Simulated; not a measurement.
**armchair WS2 nanoribbon (N = 5, bare edges): bands by functional and under strain**

Wanted: the relaxed geometry and the bands of the armchair WS2 nanoribbon (N = 5, bare edges).

Main program and level: unnamed code; DFT PBE, plane waves, PAW; relaxation of a wire's period, in the first sound run; inputs show where later runs differ.

## 1. Starting point

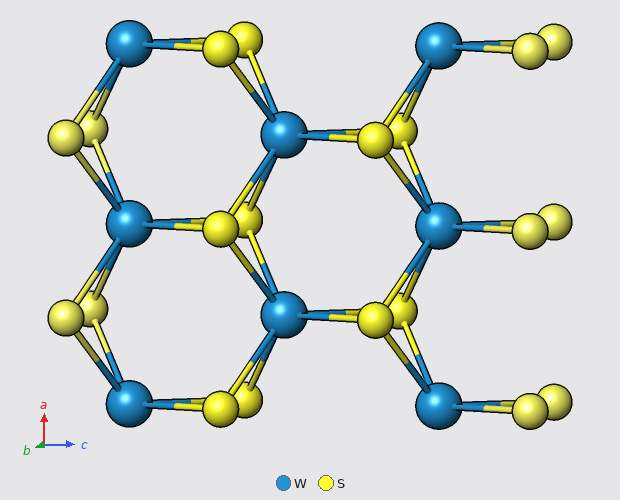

The starting structure, seen from the side, with the c axis across the page (tungsten blue, sulfur yellow). Some periodic images of atoms are drawn too.

The cell holds 15 atoms: 5 W and 10 S. Cell: a = 13.360 Å, b = 10.140 Å, c = 5.508 Å, α = 90.0°, β = 90.0°, γ = 90.0°. Vacuum lies along a and b. The structure's axis is c.

## 2. Relaxation of atoms and period

Band widths follow the bond lengths, so the wire is relaxed first. The atoms and the third cell vector are free; the box across stays fixed as vacuum. Moments are seeded so that a magnetic state can form if it lies lower. A Fermi-Dirac smearing is set since the result may be a metal. The pressure printed is a third of the stress's trace over the whole box, vacuum included; only the stress along the axis is relaxed.

Input file input.yaml:

```yaml
crystal:
  lattice:
    - [13.36, 0.0, 0.0]
    - [0.0, 10.14, 0.0]
    - [0.0, 0.0, 5.5079215681]
  atoms:
    - { symbol: W, position: [0.261976048, 0.5, 0.0], spin: 0.3 }
    - { symbol: W, position: [0.5, 0.5, 0.0] }
    - { symbol: W, position: [0.738023952, 0.5, 0.0], spin: 0.3 }
    - { symbol: S, position: [0.261976048, 0.654832347, 0.333333333] }
    - { symbol: S, position: [0.261976048, 0.345167653, 0.333333333] }
    - { symbol: S, position: [0.5, 0.654832347, 0.333333333] }
    - { symbol: S, position: [0.5, 0.345167653, 0.333333333] }
    - { symbol: S, position: [0.738023952, 0.654832347, 0.333333333] }
    - { symbol: S, position: [0.738023952, 0.345167653, 0.333333333] }
    - { symbol: W, position: [0.380988024, 0.5, 0.5] }
    - { symbol: W, position: [0.619011976, 0.5, 0.5] }
    - { symbol: S, position: [0.380988024, 0.654832347, 0.833333333] }
    - { symbol: S, position: [0.380988024, 0.345167653, 0.833333333] }
    - { symbol: S, position: [0.619011976, 0.654832347, 0.833333333] }
    - { symbol: S, position: [0.619011976, 0.345167653, 0.833333333] }
magnetization:
  spin_polarized: true
kpoints:
  mp_grid: { grid: [1, 1, 15] }
scf:
  occupations: { method: fermi_dirac, width: 0.05 }
hamiltonian:
  xc: pbe
relax:
  cell: { fix: [a, b, alpha, beta, gamma] }
  max_steps: 60
```

On the command line:

```sh
$ dft run input.yaml --threads 8 --pin off --max-ram 16384MiB --backend cpu --events-out ev --progress --plain --runs-dir out
```

Numbers of over 12 decimals in the logs are rounded to 6 here.

The log of the run:

```text
Engine: dft, aarch64-unknown-linux-gnu
Pseudopotentials: kind: paw
Pseudopotential: W, paw, valence charge 14, recommended cutoff 420 eV (normal), W.paw
Pseudopotential: S, paw, valence charge 6, recommended cutoff 420 eV (normal), S.paw
Functional definition: PBE
  parameter kappa = 0.804
  parameter beta = 0.066725
  exchange = pbe_x(kappa = kappa, mu = beta*pi^2/3)
  correlation = pbe_c(beta = beta)
Crystal: 15 atoms, lattice volume = 746.160 Å³
Basis set: ecut = 420 eV, 14575 PW (Γ), exchange–correlation on 180×144×80 points (8 copies of the dense FFT grid, shifted against one another)
Bands: 81, of which v1, the nominal top of the filled ones, is band 65 counted from 1 (64 counted from 0)
Symmetry: 4 space group operations
Space group: Pmm2 (ITA 25), of the structure as read, at distance tolerance 9.1e-5 Å
Magnetic group: BNS 25.57 (UNI 155), of the structure as read, at distance tolerance 9.1e-5 Å
k-points: 8 of 15 (time reversal used)
Non-local potential: W, projectors of the file, l = 0: 3, l = 1: 2, l = 2: 2, l = 3: 1
Non-local potential: S, projectors of the file, l = 0: 2, l = 1: 2, l = 2: 2
PAW form: soft (Blöchl's): semilocal exchange-correlation on the pseudo side does not see the compensation charge
PAW one-centre angular grid: W, 590 points (default); XC on 64 Gauss nodes
PAW one-centre angular grid: S, 110 points (default); XC on 64 Gauss nodes
Initial density: superposition of atomic densities (neutral atoms: chi_scale 0, normalization atom)
Starting moments: Σ|m| = 0.6 μB on 2 of 15 sites
Initial wavefunctions: pseudopotential atomic-orbital guess
Functional: x = pbe(κ = 0.804, μ = 0.219515), c = pbe(β = 0.066725)
SCF iter   1: F=—  HF=-60952.001228 eV  |F-HF|=—  |Δ(HF+E_count)|=         —  Δρ=1.78e-2 (↑1.78e-2 ↓1.69e-2)  dr2=1.87e1  dr2_m=1.18e-2  M=0.021 μB ∫|m|=0.499 μB  β_m=0.30  ethr=3.10e-3  ⟨swp⟩=8.4  Hψ=5878  notcnv=0
Mixer restart at iter 1: flushing history
preconditioner: auto → Resta (q_TF=auto, 2.039 Å⁻¹)  ε∞=3.7  [insulator: Δε(μ)=0.323 eV  Ē_g=7.895 eV  σ=0.050 eV  W_gap=0.92  n_scr=108 (ndim 8)  ℏωp=12.9 eV  f_vac=0.523  D(μ)=0.46/eV (n_scr^D=0)  ε∞_Penn≈3.7  vacuum switching on, ρ_ref=4.5e-3 e/Å³]
spin=Collinear: Resta preconditioning applied to the charge; magnetization (m = ρ↑ − ρ↓) channel mixes plain (no charge-response kernel on spin).
SCF iter   2: F=—  HF=-60948.589892 eV  |F-HF|=—  |Δ(HF+E_count)|=    3.41e0  Δρ=1.01e-2 (↑1.01e-2 ↓1.00e-2)  dr2=4.88e0  dr2_m=5.21e-3  M=0.059 μB ∫|m|=0.475 μB  β_m=0.43  ethr=3.10e-3  ⟨swp⟩=3.0  Hψ=2438  notcnv=0  defer=48
SCF iter   3: F=—  HF=-60947.451533 eV  |F-HF|=—  |Δ(HF+E_count)|=    1.14e0  Δρ=4.33e-3 (↑4.06e-3 ↓4.33e-3)  dr2=6.00e-1  dr2_m=1.22e-3  M=0.134 μB ∫|m|=0.419 μB  β_m=0.61  ethr=3.10e-3  ⟨swp⟩=2.4  Hψ=2053  notcnv=0  defer=48
SCF iter   4: F=—  HF=-60947.588107 eV  |F-HF|=—  |Δ(HF+E_count)|=   1.37e-1  Δρ=1.64e-3 (↑1.64e-3 ↓1.55e-3)  dr2=2.24e-1  dr2_m=3.84e-4  M=0.119 μB ∫|m|=0.362 μB  β_m=0.56  ethr=4.61e-4  ⟨swp⟩=3.0  Hψ=2387  notcnv=0  defer=52
SCF iter   5: F=—  HF=-60947.574028 eV  |F-HF|=—  |Δ(HF+E_count)|=         —  Δρ=9.69e-4 (↑8.94e-4 ↓9.69e-4)  dr2=4.79e-2  dr2_m=1.02e-3  M=0.088 μB ∫|m|=0.267 μB  β_m=0.56  ethr=1.72e-4  ⟨swp⟩=3.0  Hψ=2095  notcnv=0  defer=55
SCF iter   6: F=—  HF=-60947.572861 eV  |F-HF|=—  |Δ(HF+E_count)|=   1.17e-3  Δρ=3.62e-4 (↑3.50e-4 ↓3.62e-4)  dr2=5.21e-3  dr2_m=3.09e-4  M=0.081 μB ∫|m|=0.232 μB  β_m=0.58  ethr=3.68e-5  ⟨swp⟩=2.0  Hψ=2016  notcnv=0  defer=55
SCF iter   7: F=—  HF=-60947.573387 eV  |F-HF|=—  |Δ(HF+E_count)|=   5.25e-4  Δρ=2.55e-4 (↑2.45e-4 ↓2.55e-4)  dr2=2.38e-3  dr2_m=1.88e-4  M=0.073 μB ∫|m|=0.207 μB  β_m=0.67  ethr=4.01e-6  ⟨swp⟩=2.0  Hψ=1818  notcnv=0  defer=55
SCF iter   8: F=—  HF=-60947.573810 eV  |F-HF|=—  |Δ(HF+E_count)|=   4.23e-4  Δρ=1.38e-4 (↑1.38e-4 ↓1.32e-4)  dr2=7.89e-4  dr2_m=5.77e-5  M=0.062 μB ∫|m|=0.167 μB  β_m=0.59  ethr=1.83e-6  ⟨swp⟩=2.0  Hψ=1854  notcnv=0  defer=56
SCF iter   9: F=—  HF=-60947.573804 eV  |F-HF|=—  |Δ(HF+E_count)|=   5.78e-6  Δρ=1.07e-4 (↑1.07e-4 ↓6.21e-5)  dr2=1.69e-4  dr2_m=3.72e-5  M=0.055 μB ∫|m|=0.150 μB  β_m=0.62  ethr=6.07e-7  ⟨swp⟩=2.0  Hψ=1821  notcnv=0  defer=55
SCF iter  10: F=—  HF=-60947.573869 eV  |F-HF|=—  |Δ(HF+E_count)|=   6.48e-5  Δρ=6.25e-5 (↑5.61e-5 ↓6.25e-5)  dr2=7.18e-6  dr2_m=2.33e-5  M=0.048 μB ∫|m|=0.127 μB  β_m=0.81  ethr=1.30e-7  ⟨swp⟩=2.1  Hψ=1896  notcnv=0  defer=55
SCF iter  11: F=—  HF=-60947.573950 eV  |F-HF|=—  |Δ(HF+E_count)|=   8.06e-5  Δρ=4.80e-5 (↑4.80e-5 ↓4.26e-5)  dr2=2.50e-6  dr2_m=1.37e-5  M=0.038 μB ∫|m|=0.100 μB  β_m=0.74  ethr=5.52e-9  ⟨swp⟩=3.1  Hψ=2905  notcnv=0  defer=55
SCF iter  12: F=—  HF=-60947.574032 eV  |F-HF|=—  |Δ(HF+E_count)|=   8.29e-5  Δρ=2.99e-5 (↑2.99e-5 ↓2.29e-5)  dr2=6.04e-6  dr2_m=4.29e-6  M=0.022 μB ∫|m|=0.057 μB  β_m=0.85  ethr=1.92e-9  ⟨swp⟩=4.0  Hψ=3536  notcnv=0  defer=55
SCF iter  13: F=—  HF=-60947.574066 eV  |F-HF|=—  |Δ(HF+E_count)|=   3.37e-5  Δρ=1.26e-5 (↑1.15e-5 ↓1.26e-5)  dr2=2.65e-6  dr2_m=7.34e-7  M=0.009 μB ∫|m|=0.023 μB  β_m=0.91  ethr=1.92e-9  ⟨swp⟩=4.0  Hψ=3476  notcnv=0  defer=55
SCF iter  14: F=—  HF=-60947.574073 eV  |F-HF|=—  |Δ(HF+E_count)|=   6.94e-6  Δρ=5.37e-6 (↑5.05e-6 ↓5.37e-6)  dr2=7.87e-7  dr2_m=1.05e-7  M=0.003 μB ∫|m|=0.007 μB  β_m=0.90  ethr=1.92e-9  ⟨swp⟩=3.1  Hψ=2756  notcnv=0  defer=55
SCF iter  15: F=—  HF=-60947.574074 eV  |F-HF|=—  |Δ(HF+E_count)|=   7.08e-7  Δρ=3.04e-6 (↑2.46e-6 ↓3.04e-6)  dr2=2.40e-7  dr2_m=2.97e-8  M=0.001 μB ∫|m|=0.003 μB  β_m=0.85  ethr=6.06e-10  ⟨swp⟩=2.7  Hψ=2408  notcnv=0  defer=55
SCF iter  16: F=—  HF=-60947.574074 eV  |F-HF|=—  |Δ(HF+E_count)|=   1.40e-7  Δρ=1.93e-6 (↑1.61e-6 ↓1.93e-6)  dr2=1.54e-7  dr2_m=1.19e-8  M=0.001 μB ∫|m|=0.002 μB  β_m=0.80  ethr=1.84e-10  ⟨swp⟩=2.1  Hψ=2322  notcnv=0  defer=55
SCF iter  17: F=—  HF=-60947.574074 eV  |F-HF|=—  |Δ(HF+E_count)|=   4.67e-8  Δρ=1.16e-6 (↑1.16e-6 ↓8.96e-7)  dr2=4.03e-8  dr2_m=4.09e-9  M=0.000 μB ∫|m|=0.001 μB  β_m=0.77  ethr=1.19e-10  ⟨swp⟩=2.1  Hψ=2296  notcnv=0  defer=55
SCF iter  18: F=—  HF=-60947.574074 eV  |F-HF|=—  |Δ(HF+E_count)|=   8.33e-9  Δρ=7.68e-7 (↑7.68e-7 ↓6.75e-7)  dr2=2.10e-8  dr2_m=2.28e-9  M=0.000 μB ∫|m|=0.000 μB  β_m=0.76  ethr=3.10e-11  ⟨swp⟩=2.0  Hψ=1840  notcnv=0  defer=55
SCF iter  19: F=—  HF=-60947.574074 eV  |F-HF|=—  |Δ(HF+E_count)|=   4.88e-9  Δρ=5.47e-7 (↑4.69e-7 ↓5.47e-7)  dr2=1.21e-8  dr2_m=1.06e-9  M=0.000 μB ∫|m|=0.000 μB  β_m=0.65  ethr=1.61e-11  ⟨swp⟩=2.0  Hψ=2055  notcnv=0  defer=55
[...]
Initial wavefunctions: pseudopotential atomic-orbital guess (no wavefunctions were taken with the density)
iter 1 solved again at ethr=3.84e-7 eV; its pass at ethr=3.10e-3 eV (dr2=4.99e-4 eV) is discarded
SCF iter   1: F=—  HF=-60948.900882 eV  |F-HF|=—  |Δ(HF+E_count)|=         —  Δρ=4.81e-6 (↑4.81e-6 ↓4.81e-6)  dr2=1.10e-7  dr2_m=2.33e-12  M=0.000 μB ∫|m|=0.000 μB  β_m=0.65  ethr=3.84e-7  ⟨swp⟩=3.9  Hψ=9626  notcnv=0
eigensolver tolerance schedule: the retry pair's looser diagonalisation over-reported the residual by 4527.99 of it (diagonalisation noise at 1.28 of the residual, at the tolerance the schedule requests for it); recorded, not acted on — ethr = c·dr2/N_el stays at c = 1.0e-1
preconditioner: auto → Resta (q_TF=auto, 2.042 Å⁻¹)  ε∞=4.0  [insulator: Δε(μ)=0.449 eV  Ē_g=7.445 eV  σ=0.050 eV  W_gap=0.97  n_scr=108 (ndim 8)  ℏωp=13.0 eV  f_vac=0.543  D(μ)=0.31/eV (n_scr^D=0)  ε∞_Penn≈4.0  vacuum switching on, ρ_ref=4.0e-3 e/Å³]
spin=Collinear: Resta preconditioning applied to the charge; magnetization (m = ρ↑ − ρ↓) channel mixes plain (no charge-response kernel on spin).
SCF iter   2: F=—  HF=-60948.900877 eV  |F-HF|=—  |Δ(HF+E_count)|=   4.84e-6  Δρ=1.85e-6 (↑1.85e-6 ↓1.84e-6)  dr2=3.45e-8  dr2_m=1.07e-12  M=0.000 μB ∫|m|=0.000 μB  β_m=0.57  ethr=8.48e-11  ⟨swp⟩=4.5  Hψ=3984  notcnv=0
SCF iter   3: F=—  HF=-60948.900877 eV  |F-HF|=—  |Δ(HF+E_count)|=   9.26e-9  Δρ=9.24e-7 (↑9.22e-7 ↓9.24e-7)  dr2=1.92e-8  dr2_m=5.80e-13  M=0.000 μB ∫|m|=0.000 μB  β_m=0.54  ethr=2.66e-11  ⟨swp⟩=2.0  Hψ=1856  notcnv=0
SCF iter   4: F=—  HF=-60948.900877 eV  |F-HF|=—  |Δ(HF+E_count)|=   1.78e-9  Δρ=2.85e-7 (↑2.85e-7 ↓2.79e-7)  dr2=2.73e-9  dr2_m=3.10e-13  M=0.000 μB ∫|m|=0.000 μB  β_m=0.58  ethr=1.47e-11  ⟨swp⟩=2.0  Hψ=1656  notcnv=0
SCF iter   5: F=—  HF=-60948.900877 eV  |F-HF|=—  |Δ(HF+E_count)|=   1.57e-9  Δρ=1.25e-7 (↑1.25e-7 ↓1.21e-7)  dr2=4.94e-10  dr2_m=1.50e-13  M=0.000 μB ∫|m|=0.000 μB  β_m=0.77  ethr=2.10e-12  ⟨swp⟩=2.0  Hψ=1922  notcnv=0
SCF iter   6: F=—  HF=-60948.900877 eV  |F-HF|=—  |Δ(HF+E_count)|=  2.76e-10  Δρ=1.04e-7 (↑1.04e-7 ↓1.04e-7)  dr2=9.31e-10  dr2_m=4.15e-14  M=0.000 μB ∫|m|=0.000 μB  β_m=0.59  ethr=1.00e-12  ⟨swp⟩=2.0  Hψ=1920  notcnv=0
SCF iter   7: F=-60948.900877 eV  HF=-60948.900877 eV  |F-HF|=6.55e-11  |Δ(HF+E_count)|=  1.02e-10  Δρ=3.32e-8 (↑3.09e-8 ↓3.32e-8)  dr2=6.85e-11  dr2_m=2.34e-14  M=0.000 μB ∫|m|=0.000 μB  ethr=1.00e-12  ⟨swp⟩=4.0  Hψ=4800  notcnv=0
the starting moments were not kept: the SCF closed with an absolute magnetisation of 1.1e-6 μB, where they sum to 0.6 μB in size (2 sites). That is at most 0.1 of that sum. Measured as dr2_m measures the in/out step, that magnetisation stands 4.7e-14 eV from none, at or under the dr2_threshold of 1.5e-10 eV: it is no larger than a step whose dr2_m would equal this threshold.
SCF 9 converged in 7 iterations: F = -60948.900877 eV  dr2 = 6.85e-11
relax step   9: F+E_penalty+E_count = -60948.90087735 eV  Δ(F+E_penalty+E_count) = +3.694e-4 eV  max|allowed force component| = 5.829e-3 eV/Å  Δτ_max = 0.0000 Å  P = +0.014 GPa  Ω = 739.744 Å³  fix = [a, b, alpha, beta, gamma]  reactions: a +0.002, b +0.046 GPa  stress off target by 4.51e-3 GPa on what of the cell is left free  SCF on the basis re-selected at this cell (its energy is not comparable with the rows above)  (7 SCF iters)
basis re-selected at this cell: Δ(F+E_penalty+E_count) = +3.694e-4 eV, ΔP = +0.000 GPa vs the last step (what re-selecting the basis moved, of the pressure what is left beyond the Pulay correction that the steps carried, after the strain that the cell walked since its last selection, with what the two solves' SCF thresholds leave and, on support functions, any second-order correction that the steps lacked; it is no m [...]
SCF converged after 7 iterations
Magnetization: 0.0000 μB (65.0000 up, 65.0000 down)
Absolute magnetization: 0.0000 μB (∫|ρ↑−ρ↓|, with the PAW one-centre terms)
Spin contamination: 0.0000 ħ² per cell (⟨S²⟩ above its minimum at these occupations)
Per-site moments (μB) at R_I (Å): [(1.193875778722294e-7, 0.940501), (-7.301847296421136e-8, 1.002429), (1.1938757785283212e-7, 0.940501), (-1.9166687952585715e-8, 0.940501), (-1.9166687975640942e-8, 0.940501), (8.841955071357423e-9, 1.002429), (8.84195495409774e-9, 1.002429), (-1.9166687951486915e-8, 0.940501), (-1.91666879677475e-8, 0.940501), (-8.188066440799449e-8, 0.978653), (-8.188066436196147e-8, 0.978653), (1.0488100525800475e-9, 0.978653), (1.0488100147153256e-9, 0.978653), (1.0488100580345493e-9, 0.978653), (1.0488100308176337e-9, 0.978653)]
Free energy (F): -60948.900877 eV
Harris-Foulkes:  -60948.900877 eV  (|F-HF|=6.55e-11)
Internal energy: -60948.896035 eV  (E = F + TS)
E sigma→0 (E₀):  -60948.898456 eV
Entropy (-TS):   -0.004842 eV (-0.323 meV/atom)
Fermi energy:    0.835583 eV
--- Per-component energies (eV) ---
  E_band       = -2287.589843
  E_kinetic    = 3314.071994
  E_local      = -32936.518565  (includes V_loc(G=0)·N_el)
  E_nonlocal   = 289.836990
  E_hartree    = 14889.762849
  E_xc         = -2299.384237
  E_vxc        = -2059.311959  (∫ρ·V_xc dr)
  E_paw        = -48815.640887  (= ΣΔE_a)
  E_vpaw       = -675.194083  (= ΣTr[D̂ρ^β])
  E_aug_tail   = -0.000289  (compensation charges beyond the density's cutoff)
  E_ewald      = 4608.976109
  E_smearing   = -0.004842  (= −TS)
  E_closure    = 0.000000  (closes the sum)
  Σ components = -60948.900877   (vs F -60948.900877, Δ=0.00e0)
--- Forces (eV/Å), atoms counted from 1 ---
  atom   1  W      0.00020040    -0.00000000     0.00309200
  atom   2  W      0.00000000     0.00000000    -0.00582929
  atom   3  W     -0.00020040    -0.00000000     0.00309200
  atom   4  S     -0.00038235    -0.00003534     0.00032451
  atom   5  S     -0.00038235     0.00003534     0.00032451
  atom   6  S     -0.00000000     0.00400365     0.00048867
  atom   7  S     -0.00000000    -0.00400365     0.00048867
  atom   8  S      0.00038235    -0.00003534     0.00032451
  atom   9  S      0.00038235     0.00003534     0.00032451
  atom  10  W      0.00201894     0.00000000    -0.00090737
  atom  11  W     -0.00201894     0.00000000    -0.00090737
  atom  12  S      0.00198409     0.00017558    -0.00020456
  atom  13  S      0.00198409    -0.00017558    -0.00020456
  atom  14  S     -0.00198409     0.00017558    -0.00020456
  atom  15  S     -0.00198409    -0.00017558    -0.00020456
  max |Σ_I F_I| component: 2.89e-6 eV/Å
--- Stress (GPa, compression-positive) ---
        0.002004       0.000000       0.000000
        0.000000       0.045664       0.000000
        0.000000       0.000000      -0.004511
  P = ⅓ Tr σ = 0.0144 GPa (0.144 kbar)
--- Relaxed structure (8 steps of the walk, 7 accepted, 1 SCFs on fresh bases) ---
  F+E_penalty+E_count = -60948.90087735 eV   max|allowed force component| = 5.829e-3 eV/Å   (the final SCF, on the basis selected at the relaxed cell)
  cell:  # Å, volume = 739.7444 Å³
    - [13.36, 0, 0]
    - [0, 10.14, 0]
    - [0, 0, 5.460561]
  atoms:
    - { symbol: W, position: [0.281149, 0.5, 0.034092] }
    - { symbol: W, position: [0.5, 0.5, -0.015837] }
    - { symbol: W, position: [0.718851, 0.5, 0.034092] }
    - { symbol: S, position: [0.253242, 0.657791, 0.323613] }
    - { symbol: S, position: [0.253242, 0.342209, 0.323613] }
    - { symbol: S, position: [0.5, 0.647008, 0.335636] }
    - { symbol: S, position: [0.5, 0.352992, 0.335636] }
    - { symbol: S, position: [0.746758, 0.657791, 0.323613] }
    - { symbol: S, position: [0.746758, 0.342209, 0.323613] }
    - { symbol: W, position: [0.372285, 0.5, 0.510101] }
    - { symbol: W, position: [0.627715, 0.5, 0.510101] }
    - { symbol: S, position: [0.381922, 0.661402, 0.823765] }
    - { symbol: S, position: [0.381922, 0.338598, 0.823765] }
    - { symbol: S, position: [0.618078, 0.661402, 0.823765] }
    - { symbol: S, position: [0.618078, 0.338598, 0.823765] }
```

Run time: 2.8 min. Hardware: 8 threads of Arm Neoverse V1, shared host; peak memory 2.7 GiB; 21 min of CPU time.

The steps of the relaxation:

```tsv
step	energy less that of the first step (eV)	largest force component (eV/Å)	pressure (GPa)	volume (Å³)
1	0.0000	2.4933	-1.52	746.16
2	-1.0822	0.7181	0.14	738.30
3	-1.2998	0.2397	0.22	738.06
4	-1.3238	0.1298	-0.05	739.10
5	-1.3261	0.0711	0.04	739.60
6	-1.3261	0.0912	0.02	739.35
7	-1.3270	0.0165	0.03	739.73
8	-1.3272	0.0058	0.01	739.74
9*	-1.3268	0.0058	0.01	739.74
```

Relaxation steps marked * repeat the geometry before them on a plane-wave basis chosen anew for their cell, so energy and pressure can jump there. Relaxation step 6 was tried and not accepted.

The run keeps the 4 symmetry operations that it works with, so distortions that break them were not tested.

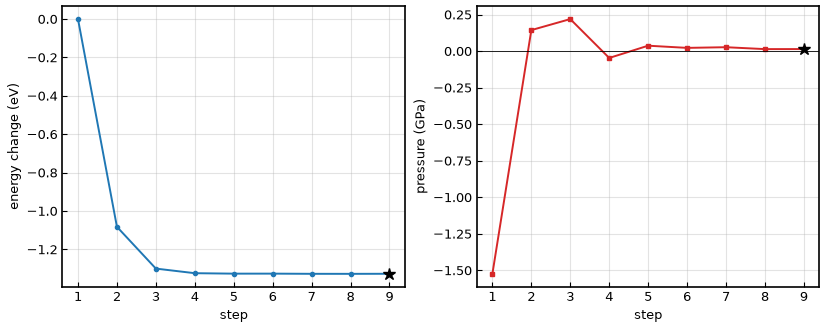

Energy and pressure along the relaxation. Stars mark steps on a basis chosen anew.

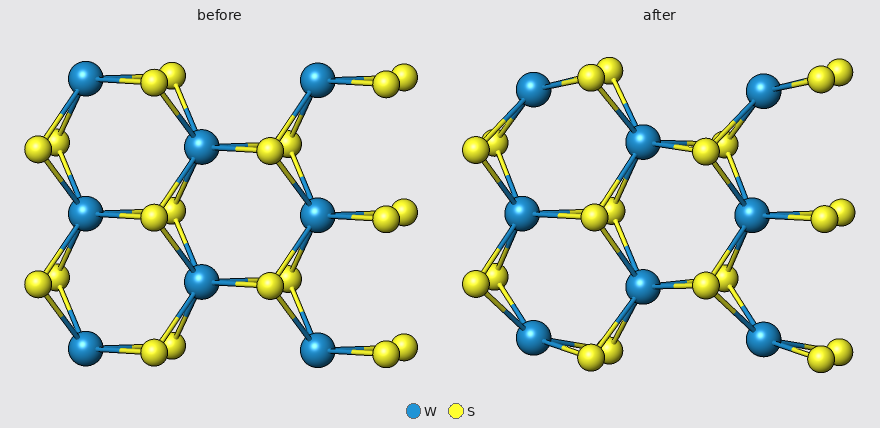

The structure before and after the relaxation, drawn at the same scale.

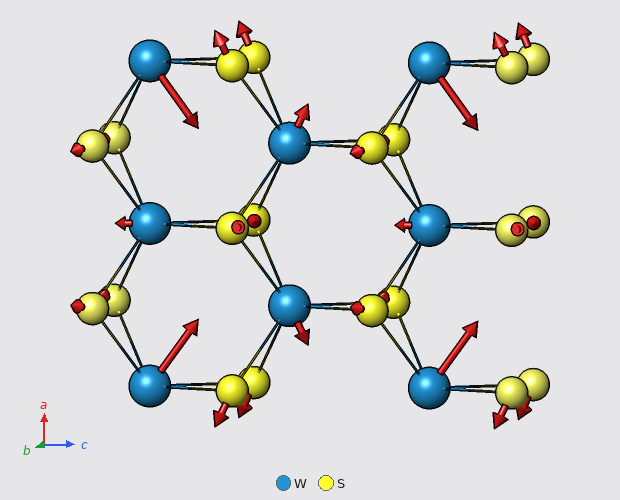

Displacements in the relaxation, exaggerated, measured against the changing cell; the longest in the cell stands for 0.32 Å. Some periodic images of atoms are drawn too.

```tsv
cell as run	before	after	change
c (Å)	5.508	5.461	-0.9 %
```

The atoms that moved most (Å, along periodic axes as changes of fractional coordinates times the final cell, across vacuum about the mean position):

```tsv
atom	dx	dy	dz	length
W3	-0.256	0.000	0.186	0.317
W1	0.256	0.000	0.186	0.317
S5	-0.117	-0.030	-0.053	0.132
S4	-0.117	0.030	-0.053	0.132
S9	0.117	-0.030	-0.053	0.132
S8	0.117	0.030	-0.053	0.132
W11	0.116	0.000	0.055	0.129
W10	-0.116	0.000	0.055	0.129
```

Numbers from this step:

| Quantity | Value |
| --- | --- |
| energy at zero smearing | -60948.8985 eV |
| cell length along the wire | 5.461 Å |

The cell's length comes to 5.461 Å with no moment.

[end of part 1 of 4]

[Logs are printed without paths, hosts, clocks, repeated set-up lines and the standing remarks that a program may print on its own settings, such as how far it seeks lower states.]

[Hosts, paths, dates, database ids (printed as entryN), source tags and the programs' standing remarks are cut or masked in the printed files.]
